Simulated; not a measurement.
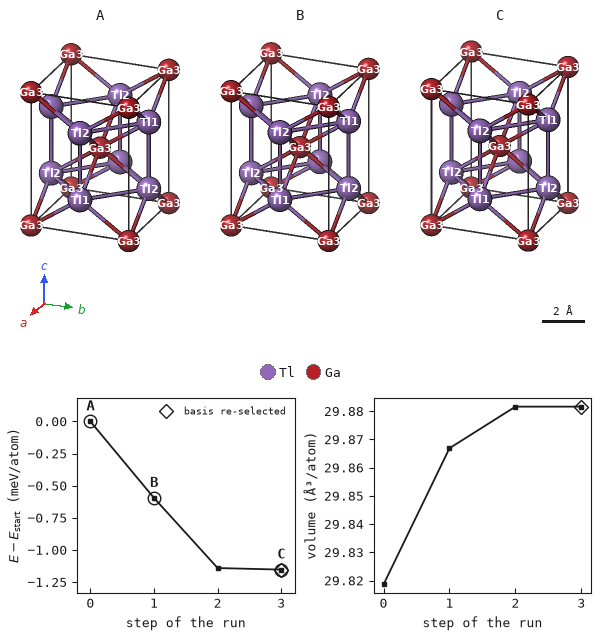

Frames of a relaxation of crystalline Tl2Ga (built on the tetragonal zirconia_137 type), marked on the history of the run. Style: ball-and-stick. Shown: the conventional cell (2 times the calculation's cell), from a free direction. Lengths and directions refer to the drawn axes.

These are results of DFT PBE, scalar-relativistic, plane waves, PAW; settings changed, not measurements.

Input
```yaml
crystal:
  lattice:
    - [-2.5366631823, 2.5366631823, 3.4755494535]
    - [2.5366631823, -2.5366631823, 3.4755494535]
    - [2.5366631823, 2.5366631823, -3.4755494535]
  atoms:
    - { symbol: Tl, position: [0.75, 0.25, 0.5] }
    - { symbol: Tl, position: [0.25, 0.75, 0.5] }
    - { symbol: Ga, position: [0.0, 0.0, 0.0] }
basis:
  ecutwfc: 420
kpoints:
  mp_grid: { grid: [14, 14, 14] }
hamiltonian:
  xc: pbe
scf:
  occupations: { method: gaussian, width: 0.1 }
  algorithm: density_mixing
output:
  forces: true
  eigenvalues: true
  stress: true
relax:
  adjacent_minimum: "off"
  f_tol: 0.01
  max_steps: 80
  cell: { stress_tol: 0.05 }
```

Launched with:
```bash
dft run input.yaml --threads 1 --pin off --max-ram 2560MiB --backend cpu --events-out ev --progress --plain --runs-dir out
```

What happens along the run?

Answer. The atoms keep their places relative to the cell (all moves are under 0.005 Å). The volume changes by +0.2 %, with a = b 5.073 → 5.027 Å (−0.9 %), c 6.951 → 7.093 Å (+2.0 %). Among the contacts that change: Tl1–Tl2 3.476 → 3.547 Å, Tl1–Tl2 (another image) 3.587 → 3.555 Å. The space group stays I4/mmm (No. 139). After 2 accepted moves (3 points after the start) the energy has fallen by 1.2 meV per atom. All forces vanish by symmetry, so only the cell relaxes. Pressure: 0.06 GPa at the start and 0.00 GPa at the end. The SCF was repeated once at an unchanged geometry on a basis and grid sized afresh for the cell, which shifted the energy by less than 0.05 meV per atom at most. From step 0 to 1: volume +0.2 %, energy −0.6 meV per atom. From step 1 to 3: energy −0.6 meV per atom.

```json
{"step": "0", "E − E(0), meV/atom": "0.00", "pressure, GPa": "0.06", "volume, Å³/atom": "29.819", "note": ""}
{"step": "1", "E − E(0), meV/atom": "-0.60", "pressure, GPa": "0.01", "volume, Å³/atom": "29.867", "note": ""}
{"step": "2", "E − E(0), meV/atom": "-1.14", "pressure, GPa": "0.00", "volume, Å³/atom": "29.882", "note": ""}
{"step": "3", "E − E(0), meV/atom": "-1.15", "pressure, GPa": "0.00", "volume, Å³/atom": "29.882", "note": "same geometry, new basis"}
```

Timing: the run behind this (3 atoms in its input) took 2.1 min of wall time on one thread of Arm Neoverse V1, with a peak memory of 0.67 GiB. The host was shared, so the time is rough. The program was a development build.
